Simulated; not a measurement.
# CaHfF6: one candidate of a structure search

Where does this trial cell of CaHfF6 go when cell and atoms are let free?

Method: DFT PBE, scalar-relativistic, plane waves, PAW.

## 1. The system as given

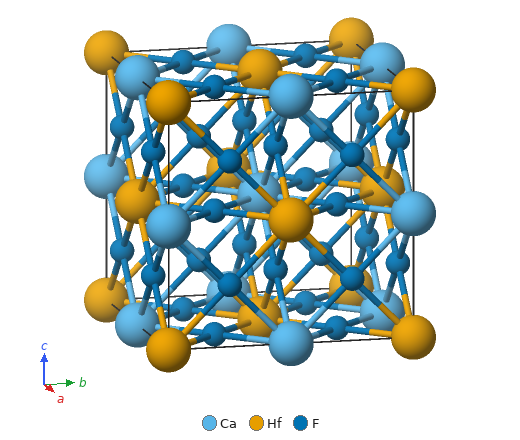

The starting structure, seen slightly off an axis (calcium blue, hafnium amber, fluorine blue). Atoms on the faces are drawn again on the opposite ones. The cell drawn here is the conventional one.

Structure file:

```
CELL_PARAMETERS angstrom
0.00000 3.78732 3.78732
3.78732 0.00000 3.78732
3.78732 3.78732 0.00000
ATOMIC_POSITIONS crystal
Ca 0.50000 0.50000 0.50000
Hf 0.00000 0.00000 0.00000
F 0.50000 0.00000 0.00000
F 0.00000 0.50000 0.50000
F 0.00000 0.50000 0.00000
F 0.50000 0.00000 0.50000
F 0.00000 0.00000 0.50000
F 0.50000 0.50000 0.00000
```

A structure generator made this guess: random cell by space group and Wyckoff sites (Fm-3m, No. 225). Its size is a rough estimate.

## 2. The guess as it stands, on a coarse mesh

input.yaml reads:

```yaml
crystal:
  lattice:
    - [0.0, 3.7873217, 3.7873217]
    - [3.7873217, 0.0, 3.7873217]
    - [3.7873217, 3.7873217, 0.0]
  atoms:
    - { symbol: Ca, position: [0.5, 0.5, 0.5] }
    - { symbol: Hf, position: [0.0, 0.0, 0.0] }
    - { symbol: F, position: [0.5, 0.0, 0.0] }
    - { symbol: F, position: [0.0, 0.5, 0.5] }
    - { symbol: F, position: [0.0, 0.5, 0.0] }
    - { symbol: F, position: [0.5, 0.0, 0.5] }
    - { symbol: F, position: [0.0, 0.0, 0.5] }
    - { symbol: F, position: [0.5, 0.5, 0.0] }
basis:
  ecutwfc: 420
kpoints:
  mp_grid: { grid: [4, 4, 4] }
hamiltonian:
  xc: pbe
scf:
  occupations: { method: gaussian, width: 0.1 }
  lower_state_search: "off"
output:
  forces: true
  stress: true
  eigenvalues: true
```

Command:

```bash
dft run input.yaml --threads 1 --pin off --max-ram 2048MiB --backend cpu --events-out ev --progress --plain --runs-dir out
```

Output, cut to the lines that bear on the results:

```text
Warning: RAYON_NUM_THREADS=1 ignored (pool sized by the plan → 1); use --threads N
[...]
Pseudopotentials: kind: paw
Pseudopotential: Ca, paw, valence charge 10, recommended cutoff 420 eV (normal), Ca.paw
Pseudopotential: Hf, paw, valence charge 26, recommended cutoff 420 eV (normal), Hf.paw
Pseudopotential: F, paw, valence charge 7, recommended cutoff 420 eV (normal), F.paw
Functional definition: PBE
[...]
Crystal: 8 atoms, lattice volume = 108.649 Å³
Basis set: ecut = 420 eV, 2109 PW (Γ), exchange–correlation on 72×72×72 points (8 copies of the dense FFT grid, shifted against one another)
Bands: 47, of which v1, the nominal top of the filled ones, is band 39 counted from 1 (38 counted from 0)
Symmetry: 48 space group operations
[...]
E sigma→0 (E₀):  -22393.636403 eV
Fermi energy:    6.482069 eV
[...]
--- Forces (eV/Å), atoms counted from 1 ---
  atom   1  Ca     0.00000000    -0.00000000     0.00000000
  atom   2  Hf    -0.00000000     0.00000000     0.00000000
  atom   3  F      0.00000000    -0.00000000     0.00000000
  atom   4  F      0.00000000    -0.00000000     0.00000000
  atom   5  F      0.00000000    -0.00000000    -0.00000000
  atom   6  F      0.00000000    -0.00000000    -0.00000000
  atom   7  F      0.00000000    -0.00000000     0.00000000
  atom   8  F      0.00000000    -0.00000000    -0.00000000
[...]
--- Stress (GPa, compression-positive) ---
      -22.748262      -0.000000       0.000000
        0.000000     -22.748262       0.000000
        0.000000       0.000000     -22.748262
  P = ⅓ Tr σ = -22.7483 GPa (-227.483 kbar)
--- Band table (eV; the first three rows and the last of 8) ---
[...]
```

It took 2.4 s on 1 thread of Intel Xeon 6975P-C (Granite Rapids), shared host; peak memory 0.43 GiB.

From the probe: pressure -22.7 GPa, largest force 0.00 eV/Å, gap on this mesh 1.73 eV. A cheap, loose relaxation comes first.

(Part 1 of 3 ends here.)
